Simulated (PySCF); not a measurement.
# One shape, several levels: doublet C3H2O+

Aim: a comparison of 6 runs (UHF/STO-3G, UHF/3-21G, UB3LYP/6-31G*, U-wB97X/def2-SVPD, UB2PLYP/def2-SVPD, UCAM-B3LYP/def2-SVPD) of doublet C3H2O+. The job is set up through a Python script.

The calculation is run with PySCF 2.14.0.

3 further runs of the same task are left out: 3 set aside as unsound or not needed.

## Step 1: Starting point

The species is C3H2O+ (6 atoms), meant as a doublet with charge +1. As SMILES of the parent species, `O=c1cc1`. The shape is that of a PBE0-D4/def2-TZVP optimisation. That shape belongs to the parent species and isn't relaxed for this state.

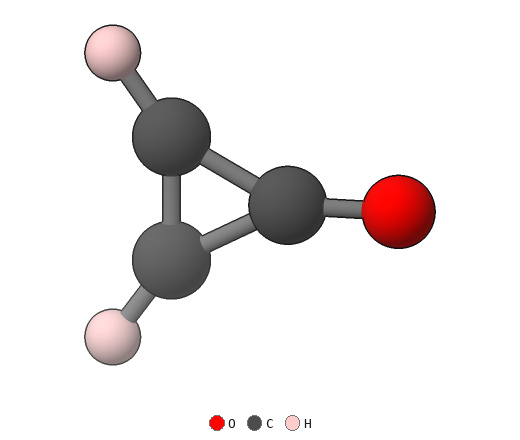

Viewed from a chosen angle; oxygen red, carbon dark grey, hydrogen pink.

## Step 2: The energy at UHF/STO-3G (run 1)

run.py

```python
from pyscf import gto, scf

mol = gto.M(
    atom='''
O       -0.019410      -1.860760       0.851810
C       -0.008060      -0.772930       0.353820
C        0.589100       0.229390      -0.462270
C       -0.581400       0.509900       0.123850
H        1.361720       0.623210      -1.110520
H       -1.341940       1.271190       0.243330
''',
    basis='sto-3g',
    spin=1,
    max_memory=1860,
    verbose=4,
    charge=1,
)

mf = scf.UHF(mol)
mf.conv_tol = 1e-10
mf.kernel()
if not mf.converged:
    mf = mf.newton().run(mf.mo_coeff, mf.mo_occ)

etot = mf.e_tot
print(f'total energy: {etot:.8f} hartree')
```

The run is started by

```bash
$ OMP_NUM_THREADS=1 python run.py
```

The log of the run:

```text
PySCF version 2.14.0

[... 102 lines left out ...]
converged SCF energy = -186.850344756846  <S^2> = 0.77431366  2S+1 = 2.0241676
total energy: -186.85034476 hartree
```

Run time: 0.58 s. Hardware: 1 thread of Arm Neoverse V2, shared host; peak memory 0.1 GiB.

## Step 3: The energy at UHF/3-21G (run 2)

input.py

```python
from pyscf import gto

mol = gto.Mole()
mol.atom = '''
O     -0.036680    -3.516327     1.609688
C     -0.015231    -1.460626     0.668623
C      1.113238     0.433484    -0.873564
C     -1.098687     0.963571     0.234043
H      2.573278     1.177696    -2.098579
H     -2.535899     2.402201     0.459827
'''
mol.unit = 'bohr'
mol.verbose = 3
mol.charge = 1
mol.spin = 1
mol.max_memory = 1860
mol.basis = '3-21g'
mol.build()

mf = mol.UHF()
mf.conv_tol = 1e-10
mf.kernel()
if not mf.converged:
    mf = mf.newton().run(mf.mo_coeff, mf.mo_occ)

e_tot = mf.e_tot
print('Final energy', e_tot)
```

The run is started by

```bash
$ OMP_NUM_THREADS=1 python input.py
```

The log of the run:

```text
converged SCF energy = -188.144997227341  <S^2> = 0.7744557  2S+1 = 2.024308
Final energy -188.14499722734098
```

Run time: 0.74 s. Hardware: 1 thread of Arm Neoverse V2, shared host; peak memory 0.12 GiB.

Runs 3 to 5 aren't shown in full; the table further down has their settings and results.

## Step 4: The energy at UCAM-B3LYP/def2-SVPD (run 6)

run.py

```python
from pyscf import gto, dft

system = gto.M(
    atom='''
O   -0.019410  -1.860760   0.851810
C   -0.008060  -0.772930   0.353820
C    0.589100   0.229390  -0.462270
C   -0.581400   0.509900   0.123850
H    1.361720   0.623210  -1.110520
H   -1.341940   1.271190   0.243330
''',
    basis='def2-svpd',
    charge=1,
    spin=1,
    max_memory=1860,
    verbose=3,
)

mf = dft.UKS(system, xc='cam-b3lyp')
mf.conv_tol = 1e-10
mf.grids.level = 5
mf.kernel()
if not mf.converged:
    mf = mf.newton().run(mf.mo_coeff, mf.mo_occ)

e_final = mf.e_tot
print('E = %.10f Eh' % e_final)
```

The run is started by

```bash
$ OMP_NUM_THREADS=1 python run.py
```

The log of the run:

```text
WARN: HOMO -0.294301353853644 >= LUMO -0.294301353853645

converged SCF energy = -190.067221598012  <S^2> = 0.75877459  2S+1 = 2.0087554
E = -190.0672215980 Eh
```

It took 42 s on 1 thread of Arm Neoverse V2, shared host; peak memory 0.51 GiB.

## Step 5: Overview of the runs

```csv
run,level,integration grid,frozen core orbitals,energy (Eh),HOMO energy (eV),LUMO energy (eV),⟨S²⟩,wall time
1,UHF/STO-3G,–,–,-186.850345,-18.25,-3.39,0.774,0.58 s
2,UHF/3-21G,–,–,-188.144997,-19.32,-6.06,0.774,0.74 s
3,UB3LYP/6-31G* (spherical functions),5,–,-190.293488,-16.17,-12.30,0.757,17 s
4,U-wB97X/def2-SVPD,5,–,-190.108586,-18.99,-9.82,0.759,44 s
5,UB2PLYP/def2-SVPD,5,4,-189.977217,-17.75,-10.00,0.765,38 s
6,UCAM-B3LYP/def2-SVPD,5,–,-190.067222,-18.04,-10.90,0.759,42 s
```

## Step 6: Outcome

| quantity | value |
| --- | --- |
| run 6: total energy | -190.06722 Eh |
| run 6: HOMO energy (highest over α and β) | -18.04 eV |
| run 6: LUMO energy (lowest over α and β) | -10.90 eV |
| run 6: ⟨S²⟩ | 0.759 |

**Reading.** Totals of different functionals can't be ranked against each other. In run 1 the basis is minimal, so the values are rough. All runs together took 2.4 min, the longest 44 s.
